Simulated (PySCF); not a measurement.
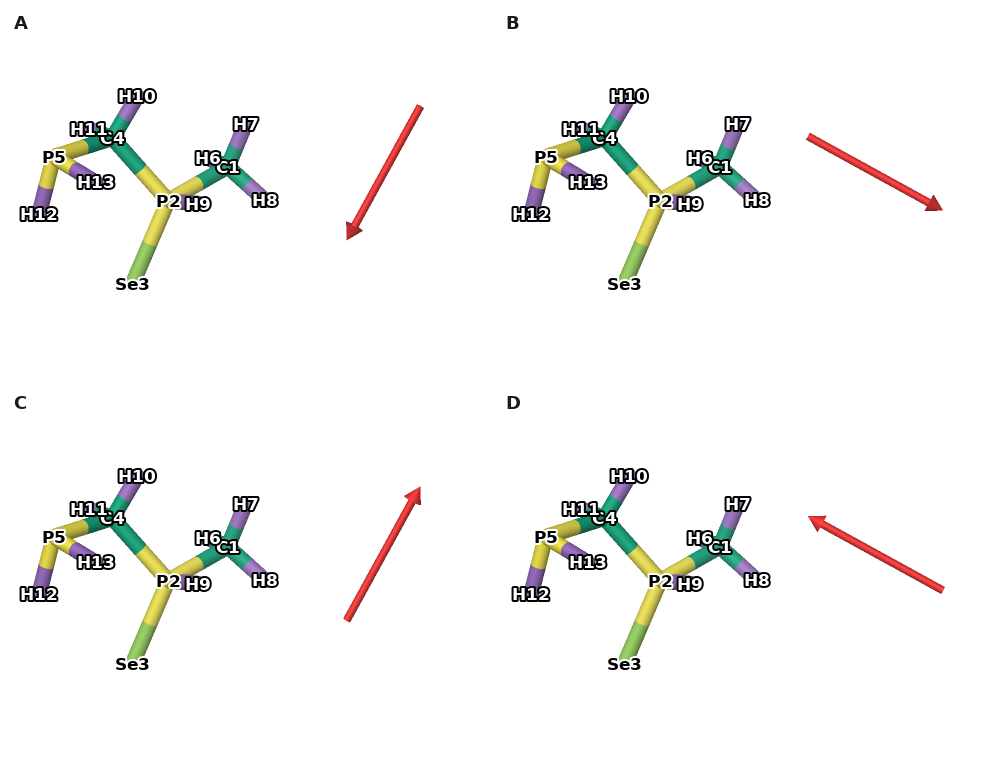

The same molecule four times, each with an arrow. The geometry was computed by an optimisation with GFN2-xTB. No frequency run is at hand to confirm it as a minimum. Method: CAM-B3LYP/def2-SVPD, gas phase (PySCF 2.14.0).

Question: Which arrow points along the dipole moment, from the negative to the positive end?

Answer: C. The dipole moment is 4.40 D; it points from the side of Se3 to the side of H7 (the outermost atoms at the two ends).

The geometry is semi-empirical. Around P, Se such bond lengths and angles can be off by a tenth of an ångström or more and by several degrees, and values that hang on the shape move with them.

The TDDFT CAM-B3LYP/def2-SVPD run behind this (13 atoms in its input) took 30 s of wall time on one thread of Arm Neoverse V2, with a peak memory of 0.89 GiB. The host was shared with other jobs, which can slow a run.
